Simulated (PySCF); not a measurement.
Frequency calculation of BH₂ (charge −1)

- system: BH₂, charge −1
- method: RKS-based PBE0, B def2-TZVPD, H def2-TZVPD; non-relativistic Hamiltonian; density fitting (PySCF 2.14.0)

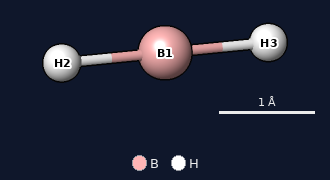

Figure 1. The structure (ball-and-stick view, seen at a tilt; atoms are numbered from 1 in the order of the input). Bond lengths as drawn: B–H 1.18 Å.

### Summary

| quantity | value |
| --- | --- |
| outcome | converged |
| total energy | −25.850382 hartree |
| HOMO | 2.71 eV |
| LUMO | 4.15 eV |
| zero-point energy | 0.012479 hartree |
| wavenumbers, lowest and highest | 1393i and 2861 cm⁻¹ |
| hardware | 2 threads of Arm Neoverse V2, 24 GiB of memory available, shared host |
| wall time | 14 s (CPU time 24 s) |
| peak memory | 0.58 GiB |

Checks after the run noted: the SCF density has lower symmetry than the nuclear frame. The highest filled orbital lies above zero: either the extra electron isn't bound at this level, or the self-interaction error of the functional lifts the level.

### Input file
```python
from pyscf import gto, scf, dft
mol = gto.M(atom='''
B      0.000000    -0.000000    -0.000000
H      0.000000    -0.000000     1.182160
H      0.000000     0.000000    -1.182160''',
    basis={'B': 'def2-TZVPD', 'H': 'def2-TZVPD'},
    charge=-1, spin=0)
mf = dft.RKS(mol, xc='PBE0')
mf.grids.atom_grid = (75, 302)
aux = {'B': 'def2-universal-JKFIT', 'H': 'def2-universal-JKFIT'}
mf = mf.density_fit(auxbasis=aux)
mf.conv_tol = 1e-09
mf.diis_space = 10
mf.max_cycle = 60
mf.verbose = 4
mf.kernel()
```

The script is an equivalent of the set-up of the self-consistent field. The run itself was carried out by a driver, which started from the orbitals of the step before it where there was one and computed the further properties.

Command:
```bash
OMP_NUM_THREADS=2 python axn.py task.json out
```

### What the program printed
```
init E= -25.8503816021389
  HOMO = 0.0996592847852735  LUMO = 0.152421245049192  gap/eV = 1.43573
cycle= 1 E= -25.8503816021503  delta_E= -1.14e-11  |g|= 4.51e-06  |ddm|= 1.76e-05
  HOMO = 0.0996611691410596  LUMO = 0.152421518608327  gap/eV = 1.43568
Extra cycle  E= -25.8503816021615  delta_E= -1.12e-11  |g|= 4.74e-06  |ddm|= 1.79e-05
converged SCF energy = -25.8503816021615
```

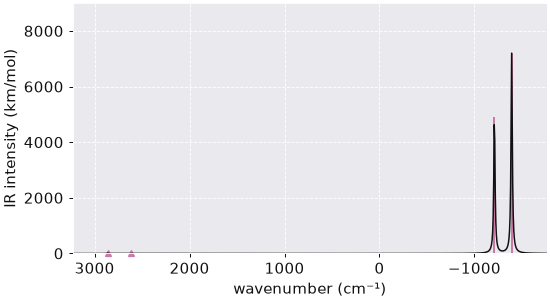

Figure 2. Harmonic infrared spectrum, unscaled: sticks (degenerate modes added up, dark ones marked on the axis) with a Lorentzian envelope of 16 cm⁻¹ full width, scaled to the tallest stick; imaginary modes are drawn at negative wavenumbers. 4 modes from 1393i to 2861 cm⁻¹, 2 imaginary beyond 8i (1393i, 1211i cm⁻¹): not a minimum. The strongest line is at 1393i cm⁻¹ (7206 km/mol). All modes, in cm⁻¹ (km/mol): 1393i (7206), 1211i (4897), 2617 (0.0), 2861 (18.1). The two bends of a linear molecule should be equal; they aren't, because the electronic state found breaks the axial symmetry.

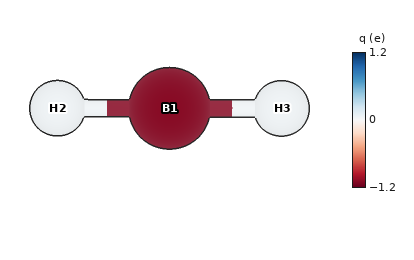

Figure 3. Mulliken charges, as the colour of each atom (ball-and-stick view, seen on its broad side; atoms are numbered from 1 in the order of the input). By element: B −1.10 and H +0.05 e.
